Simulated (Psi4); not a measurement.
**SnS (SMILES [S][Sn]) at OMP2/def2-TZVP (core potential, density fitting for correlation)**

Aim: the vertical singlet–triplet gap of SnS at OMP2/def2-TZVP (core potential, density fitting for correlation), from 2 runs. 

Program for the calculation: Psi4 1.11.

3 further runs of the same task are left out: 1 that didn't finish, 2 set aside as unsound or not needed.

## 1. Starting point

The species is SnS (2 atoms), meant as a singlet with charge 0. As SMILES, `[S][Sn]`. The bond length is the measured one.

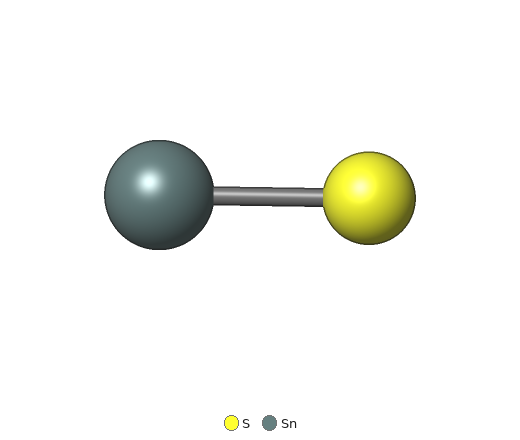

The structure, seen from a chosen angle (sulfur yellow, tin teal).

## 2. A single-point energy at OMP2/def2-TZVP (core potential, density fitting for correlation)

ssn.inp reads:

```
memory 1600 MB

molecule system {
  0 1
  S      0.000000     0.000000     0.000000
  Sn     0.000000     0.000000     2.209026
  symmetry c1
}

set {
  basis def2-TZVP
  reference rhf
  puream true
  e_convergence 1e-09
  d_convergence 1e-08
  scf_type pk
  num_frozen_docc 9
}

energy_value, wavefunction = energy('omp2', return_wfn=True)
```

On the command line:

```console
$ psi4 -i ssn.inp -o ssn.out -n 1
```

ssn.out:

```text
Psi4 1.11 release

   => Loading Basis Set <=

    Name: DEF2-TZVP
    Role: ORBITAL
    Keyword: BASIS

    !!!  WARNING: ECP capability is in beta. Please check occupations closely.  !!!

         ---------------------------------------------------------
                                   SCF
                              RHF Reference
                        1 Threads,   1525 MiB Core
         ---------------------------------------------------------

  ==> Geometry <==

    Molecular point group: c1
    Full point group: C_inf_v

    Geometry (in Angstrom), charge = 0, multiplicity = 1:

       Center              X                  Y                   Z               Mass
    ------------   -----------------  -----------------  -----------------  -----------------
         S            0.000000000000     0.000000000000    -1.743989129739    31.972071174400
         SN           0.000000000000     0.000000000000     0.465036870261   119.902201630000

  Running in c1 symmetry.

  Rotational constants: A = ************  B =      0.13686  C =      0.13686 [cm^-1]
  Rotational constants: A = ************  B =   4103.00293  C =   4103.00293 [MHz]
  Nuclear repulsion =   84.322401889267027

  Charge       = 0
  Multiplicity = 1
  Electrons    = 38
  Nalpha       = 19
  Nbeta        = 19

  ==> Algorithm <==

  SCF Algorithm Type is PK.
  DIIS enabled.
  MOM disabled.
  Fractional occupation disabled.
  Guess Type is SAD.
  Energy threshold   = 1.00e-09
  Density threshold  = 1.00e-08
  Integral threshold = 1.00e-12

  ==> Primary Basis <==

  Basis Set: DEF2-TZVP
    Blend: DEF2-TZVP
    Number of shells: 29
    Number of basis functions: 87
    Number of Cartesian functions: 101
    Spherical Harmonics?: true
    Max angular momentum: 3

  Core potential: DEF2-TZVP
    Number of shells: 4
    Number of ECP primitives: 18
    Number of ECP core electrons: 28
    Max angular momentum: 3

  ==> Integral Setup <==

  Using in-core PK algorithm.
   Calculation information:
      Number of atoms:                   2
      Number of AO shells:              29
      Number of primitives:             56
      Number of atomic orbitals:       101
      Number of basis functions:        87

      Integral cutoff                 1.00e-12
      Number of threads:                 1

  Performing in-core PK
  Using 14657412 doubles for integral storage.
  We computed 88347 shell quartets total.
  Whereas there are 94830 unique shell quartets.

  ==> DiskJK: Disk-Based J/K Matrices <==

    J tasked:                  Yes
    K tasked:                  Yes
    wK tasked:                  No
    Memory [MiB]:             1144
    Schwarz Cutoff:          1E-12

  Minimum eigenvalue in the overlap matrix is 3.9088413760E-03.
  Reciprocal condition number of the overlap matrix is 9.7188602506E-04.
    Using symmetric orthogonalization.

  ==> Pre-Iterations <==

  SCF Guess: Superposition of Atomic Densities via on-the-fly atomic UHF (no occupation information).

 WARNING: Atomic UHF is not converging! Try casting from a smaller basis or call Rob at CCMST.
   -------------------------
    Irrep   Nso     Nmo
   -------------------------
     A         87      87
   -------------------------
    Total      87      87
   -------------------------

  ==> Iterations <==

                        Total Energy        Delta E     RMS |[F,P]|

   @RHF iter SAD:  -609.21680607892370   -6.09217e+02   0.00000e+00
   @RHF iter   1:  -610.81373998107995   -1.59693e+00   5.78754e-03 DIIS/ADIIS
   @RHF iter   2:  -610.89385340700278   -8.01134e-02   3.56846e-03 DIIS/ADIIS
   @RHF iter   3:  -610.93587920420532   -4.20258e-02   5.77989e-04 DIIS/ADIIS
   @RHF iter   4:  -610.93729810808361   -1.41890e-03   1.61948e-04 DIIS/ADIIS
   @RHF iter   5:  -610.93747258933922   -1.74481e-04   3.73301e-05 DIIS
   @RHF iter   6:  -610.93748294607963   -1.03567e-05   7.24164e-06 DIIS
   @RHF iter   7:  -610.93748329519099   -3.49111e-07   1.93619e-06 DIIS
   @RHF iter   8:  -610.93748332256212   -2.73711e-08   4.67722e-07 DIIS
   @RHF iter   9:  -610.93748332606674   -3.50462e-09   1.70850e-07 DIIS
   @RHF iter  10:  -610.93748332668190   -6.15159e-10   5.76733e-08 DIIS
   @RHF iter  11:  -610.93748332679263   -1.10731e-10   2.09296e-08 DIIS
   @RHF iter  12:  -610.93748332681002   -1.73941e-11   6.51341e-09 DIIS
  Energy and wave function converged.

  ==> Post-Iterations <==

    Orbital Energies [Eh]
    ---------------------

    Doubly Occupied:

       1A    -91.916458     2A     -8.920480     3A     -6.600894
       4A     -6.600092     5A     -6.600092     6A     -5.892447
       7A     -4.082296     8A     -4.082296     9A     -4.072565
      10A     -1.350401    11A     -1.350401    12A     -1.343601
      13A     -1.340306    14A     -1.340306    15A     -0.881376
      16A     -0.543049    17A     -0.354473    18A     -0.349283
      19A     -0.349283

    Virtual:

      20A      0.002861    21A      0.002861    22A      0.097032
      23A      0.171234    24A      0.171234    25A      0.231293
      26A      0.270704    27A      0.270704    28A      0.278527
      29A      0.316956    30A      0.328739    31A      0.328739
      32A      0.472917    33A      0.472917    34A      0.530392
      35A      0.584499    36A      0.584499    37A      0.662983
      38A      0.674528    39A      0.674528    40A      0.871052
      41A      0.871052    42A      0.894133    43A      0.894133
      44A      0.943563    45A      0.943563    46A      0.959555
      47A      1.077057    48A      1.157315    49A      1.157315
      50A      1.167699    51A      1.319949    52A      1.319949
      53A      1.334047    54A      1.334047    55A      1.558584
      56A      1.835424    57A      1.835424    58A      1.893917
      59A      1.893918    60A      1.958444    61A      1.984574
      62A      1.984574    63A      2.024865    64A      2.024865
      65A      2.156602    66A      2.162717    67A      2.162717
      68A      2.359148    69A      2.359148    70A      2.530584
      71A      2.530584    72A      2.553618    73A      2.585519
      74A      2.585519    75A      2.677833    76A      2.677833
      77A      2.995912    78A      3.719735    79A      9.589731
      80A      9.589731    81A      9.873018    82A     19.086968
      83A     36.726291    84A     37.336823    85A     37.336823
      86A     37.639489    87A    113.990581

    Final Occupation by Irrep:
              A
    DOCC [    19 ]
    NA   [    19 ]
    NB   [    19 ]

  @RHF Final Energy:  -610.93748332681002

   => Energetics <=

    Nuclear Repulsion Energy =             84.3224018892670273
    One-Electron Energy =               -1094.5795700355374720
    Two-Electron Energy =                 399.3196848194604058
    Total Energy =                       -610.9374833268100247

Computation Completed

Properties will be evaluated at   0.000000,   0.000000,   0.000000 [a0]

Properties computed using the SCF density matrix

 Multipole Moments:

 ------------------------------------------------------------------------------------
     Multipole            Electronic (a.u.)      Nuclear  (a.u.)        Total (a.u.)
 ------------------------------------------------------------------------------------

 L = 1.  Multiply by 2.5417464519 to convert [e a0] to [Debye]
 Dipole X            :          0.0000003            0.0000000            0.0000003
 Dipole Y            :          0.0000001            0.0000000            0.0000001
 Dipole Z            :         35.0399479          -33.3971580            1.6427899
 Magnitude           :                                                    1.6427899

 ------------------------------------------------------------------------------------

	total time  =          2 seconds =       0.03 minutes
  Constructing Basis Sets for DFOCC...

   => Loading Basis Set <=

    Name: (DEF2-TZVP AUX)
    Role: JKFIT
    Keyword: DF_BASIS_SCF

   => Loading Basis Set <=

    Name: (DEF2-TZVP AUX)
    Role: RIFIT
    Keyword: DF_BASIS_CC

  Module DFOCC Options:
  ----------------------------------------------------------------------------
  ACTIVE                        => (empty)
  BASIS_RELATIVISTIC            => (empty)
  BENCH                         => (empty)
  CC_DIIS_MAX_VECS              => (empty)
  CC_DIIS_MIN_VECS              => (empty)
  CC_LAMBDA                     => (empty)
  CC_MAXITER                    => (empty)
  CC_TYPE                       => (empty)
  CHOLESKY                      => FALSE           !
  CHOLESKY_TOLERANCE            => (empty)
  CI_TYPE                       => (empty)
  COMPUT_S2                     => (empty)
  CUBEPROP_BASIS_FUNCTIONS      => (empty)
  CUBEPROP_FILEPATH             => (empty)
  CUBEPROP_ISOCONTOUR_THRESHOLD => (empty)
  CUBEPROP_ORBITALS             => (empty)
  CUBEPROP_TASKS                => (empty)
  CUBIC_BASIS_TOLERANCE         => (empty)
  CUBIC_BLOCK_MAX_POINTS        => (empty)
  CUBIC_GRID_OVERAGE            => (empty)
  CUBIC_GRID_SPACING            => (empty)
  CUTOFF                        => (empty)
  DDX                           => (empty)
  DEBUG                         => (empty)
  DERTYPE                       => (empty)
  DF_BASIS_CC                   => (empty)
  DIE_IF_NOT_CONVERGED          => (empty)
  DKH_ORDER                     => (empty)
  DOCC                          => (empty)
  DO_DIIS                       => (empty)
  DO_LEVEL_SHIFT                => (empty)
  DO_SCS                        => FALSE           !
  DO_SOS                        => FALSE           !
  E3_SCALE                      => (empty)
  EKT_IP                        => (empty)
  EXTERNAL_POTENTIAL_SYMMETRY   => (empty)
  E_CONVERGENCE                 => 1e-09           !
  FREEZE_CORE                   => (empty)
  FREEZE_CORE_POLICY            => (empty)
  FROZEN_DOCC                   => (empty)
  FROZEN_UOCC                   => (empty)
  HESS_TYPE                     => (empty)
  INTEGRAL_CUTOFF               => (empty)
  INTEGRAL_PACKAGE              => (empty)
  LEVEL_SHIFT                   => (empty)
  LINEQ_SOLVER                  => (empty)
  LITERAL_CFOUR                 => (empty)
  LS_THC_BASIS_TOLERANCE        => (empty)
  LS_THC_DF                     => (empty)
  LS_THC_PRUNING_SCHEME         => (empty)
  LS_THC_RADIAL_POINTS          => (empty)
  LS_THC_SPHERICAL_POINTS       => (empty)
  LS_THC_S_EPSILON              => (empty)
  LS_THC_WEIGHTS_TOLERANCE      => (empty)
  MAT_NUM_COLUMN_PRINT          => (empty)
  MAX_MOGRAD_CONVERGENCE        => (empty)
  MAX_RADIAL_MOMENT             => (empty)
  MBIS_D_CONVERGENCE            => (empty)
  MBIS_MAXITER                  => (empty)
  MBIS_PRUNING_SCHEME           => (empty)
  MBIS_RADIAL_POINTS            => (empty)
  MBIS_SPHERICAL_POINTS         => (empty)
  MOLDEN_WITH_VIRTUAL           => (empty)
  MOLDEN_WRITE                  => (empty)
  MO_DIIS_NUM_VECS              => (empty)
  MO_MAXITER                    => (empty)
  MO_STEP_MAX                   => (empty)
  MP2_AMP_TYPE                  => (empty)
  MP2_OS_SCALE                  => (empty)
  MP2_SOS_SCALE                 => (empty)
  MP2_SOS_SCALE2                => (empty)
  MP2_SS_SCALE                  => (empty)
  MP2_TYPE                      => (empty)
  MP_TYPE                       => (empty)
  NAT_ORBS                      => FALSE           !
  NUM_FROZEN_DOCC               => 9               !
  NUM_FROZEN_UOCC               => (empty)
  NUM_GPUS                      => (empty)
  OCC_ORBS_PRINT                => (empty)
  OEPROP                        => (empty)
  OO_SCALE                      => (empty)
  OPT_METHOD                    => (empty)
  ORBITAL_OPTIMIZER_PACKAGE     => (empty)
  ORB_OPT                       => TRUE            !
  ORB_RESP_SOLVER               => (empty)
  ORTH_TYPE                     => (empty)
  PARENT_SYMMETRY               => (empty)
  PCG_BETA_TYPE                 => (empty)
  PCG_CONVERGENCE               => (empty)
  PCG_MAXITER                   => (empty)
  PCM                           => (empty)
  PE                            => (empty)
  PPL_TYPE                      => (empty)
  PRINT                         => (empty)
  PRINT_NOONS                   => (empty)
  PROPERTIES                    => (empty)
  PROPERTIES_ORIGIN             => (empty)
  PUREAM                        => TRUE            !
  QCHF                          => (empty)
  QC_MODULE                     => (empty)
  RAS1                          => (empty)
  RAS2                          => (empty)
  RAS3                          => (empty)
  RAS4                          => (empty)
  READ_SCF_3INDEX               => (empty)
  REGULARIZATION                => (empty)
  REG_PARAM                     => (empty)
  RELATIVISTIC                  => (empty)
  REMP_A                        => (empty)
  RESTRICTED_DOCC               => (empty)
  RESTRICTED_UOCC               => (empty)
  RMS_MOGRAD_CONVERGENCE        => (empty)
  R_CONVERGENCE                 => (empty)
  SCF_TYPE                      => PK              !
  SCREENING                     => (empty)
  SCS_TYPE                      => (empty)
  SOCC                          => (empty)
  SOS_TYPE                      => (empty)
  TRIPLES_IABC_TYPE             => (empty)
  WFN                           => (empty)
  WFN_TYPE                      => DF-OMP2         !
  WRITER_FILE_LABEL             => (empty)
  ZORA_BASIS_TOLERANCE          => (empty)
  ZORA_NR_DEBUG                 => (empty)
  ZORA_PRUNING_SCHEME           => (empty)
  ZORA_RADIAL_POINTS            => (empty)
  ZORA_SPHERICAL_POINTS         => (empty)

	Warning: cc_lambda option is changed to TRUE
	For this residual convergence, default PCG convergence is:     1.00e-07
	For this energy convergence, default RMS orbital gradient is:     3.16e-07
	For this energy convergence, default MAX orbital gradient is:     2.00e-06

 ==============================================================================
 ==============================================================================
 ==============================================================================

                      DF-OMP2 (DF-OO-MP2)

 ==============================================================================
 ==============================================================================
 ==============================================================================

	MO Hessian type is changed to 'HF'
	MO spaces...

	 FC   OCC   VIR   FV
	----------------------
	  9   10    68    0
	Number of basis functions in the DF-HF basis: 346
	Number of basis functions in the DF-CC basis: 297

	Minimum required memory for amplitudes:     10.58 MB

	Computing DF-MP2 energy using SCF MOs (Canonical DF-MP2)...
	=======================================================================
	Nuclear Repulsion Energy (a.u.)    :    84.32240188926703
	DF-HF Energy (a.u.)                :  -610.93748332681002
	REF Energy (a.u.)                  :  -610.93748332681002
	DF-MP2 Correlation Energy (a.u.)   :    -0.46896670054879
	DF-MP2 Total Energy (a.u.)         :  -611.40645002735880
	=======================================================================

	Number of independent-pairs: 1382

 ==============================================================================
 ================ Performing DF-OMP2 iterations... ============================
 ==============================================================================
	            Minimizing DF-MP2-L Functional
	            ------------------------------
 Iter       E_total           DE           RMS MO Grad      MAX MO Grad      RMS T2
 ----    ---------------    ----------     -----------      -----------     ----------
	successfully fired up coupled DIIS...
   1     -611.4191480328     -1.27e-02       7.73e-04         1.07e-02        5.59e-05
   2     -611.4199796513     -8.32e-04       4.21e-04         7.37e-03        9.89e-06
   3     -611.4202999130     -3.20e-04       2.70e-04         4.49e-03        1.20e-06
   4     -611.4205085510     -2.09e-04       1.26e-04         3.25e-03        1.74e-06
   5     -611.4205489044     -4.04e-05       9.35e-05         2.82e-03        2.23e-07
   6     -611.4205697596     -2.09e-05       7.98e-05         2.36e-03        1.88e-07
   7     -611.4206126417     -4.29e-05       4.12e-05         8.92e-04        2.90e-07
   8     -611.4206225991     -9.96e-06       2.60e-05         4.78e-04        8.39e-08
   9     -611.4206253832     -2.78e-06       1.81e-05         3.23e-04        5.87e-08
  10     -611.4206264571     -1.07e-06       1.48e-05         2.65e-04        3.73e-08
  11     -611.4206272761     -8.19e-07       1.23e-05         2.33e-04        2.02e-08
  12     -611.4206278367     -5.61e-07       1.07e-05         2.04e-04        1.80e-08
  13     -611.4206288447     -1.01e-06       6.82e-06         1.33e-04        1.62e-08
  14     -611.4206291567     -3.12e-07       5.12e-06         9.38e-05        9.47e-09
  15     -611.4206292888     -1.32e-07       4.06e-06         6.92e-05        1.12e-08
  16     -611.4206293415     -5.27e-08       3.61e-06         6.24e-05        5.97e-09
  17     -611.4206294309     -8.94e-08       2.64e-06         4.26e-05        1.06e-08
  18     -611.4206294956     -6.47e-08       1.68e-06         2.90e-05        5.39e-09
  19     -611.4206295197     -2.41e-08       8.31e-07         1.60e-05        6.69e-09
  20     -611.4206295244     -4.68e-09       5.06e-07         9.65e-06        5.42e-09
  21     -611.4206295251     -7.52e-10       4.24e-07         9.00e-06        1.56e-09
  22     -611.4206295257     -5.50e-10       3.50e-07         7.95e-06        1.64e-09
  23     -611.4206295262     -5.21e-10       2.75e-07         5.49e-06        1.12e-09
  24     -611.4206295267     -4.82e-10       1.84e-07         3.62e-06        1.25e-09
  25     -611.4206295269     -1.79e-10       1.26e-07         2.46e-06        1.06e-09
  26     -611.4206295269     -6.72e-11       9.19e-08         1.84e-06        2.01e-10
  27     -611.4206295269     -1.92e-11       7.95e-08         1.59e-06        1.72e-10
  28     -611.4206295270     -2.72e-11       6.17e-08         1.16e-06        9.87e-11
  29     -611.4206295270     -1.67e-11       4.78e-08         7.98e-07        1.69e-10
  30     -611.4206295270     -1.77e-11       2.68e-08         3.85e-07        1.13e-10
  31     -611.4206295270     -3.18e-12       1.99e-08         3.24e-07        6.28e-11

 ==============================================================================
 ======================== DF-OMP2 ITERATIONS ARE CONVERGED ====================
 ==============================================================================

	Computing MP2 energy using optimized MOs...
	=======================================================================
	Nuclear Repulsion Energy (a.u.)    :    84.32240188926703
	DF-HF Energy (a.u.)                :  -610.93748332681002
	REF Energy (a.u.)                  :  -610.92344058921003
	DF-MP2 Correlation Energy (a.u.)   :    -0.48314620023405
	DF-MP2 Total Energy (a.u.)         :  -611.42062952704407
	=======================================================================

	=======================================================================
	================ DF-OMP2 FINAL RESULTS ================================
	=======================================================================
	Nuclear Repulsion Energy (a.u.)    :    84.32240188926703
	DF-HF Energy (a.u.)                :  -610.93748332681002
	REF Energy (a.u.)                  :  -610.92344058921003
	DF-OMP2 Correlation Energy (a.u.)  :    -0.48314620019437
	Edfomp2 - Eref (a.u.)              :    -0.49718893779436
	DF-OMP2 Total Energy (a.u.)        :  -611.42062952700439
	=======================================================================

	total time  =         14 seconds =       0.23 minutes

    Psi4 run time: 0:00:16.61
```

It took 18 s on 1 thread of Intel Xeon 6975P-C (Granite Rapids), shared host; peak memory 0.32 GiB.

(Part 1 of 2 ends here.)
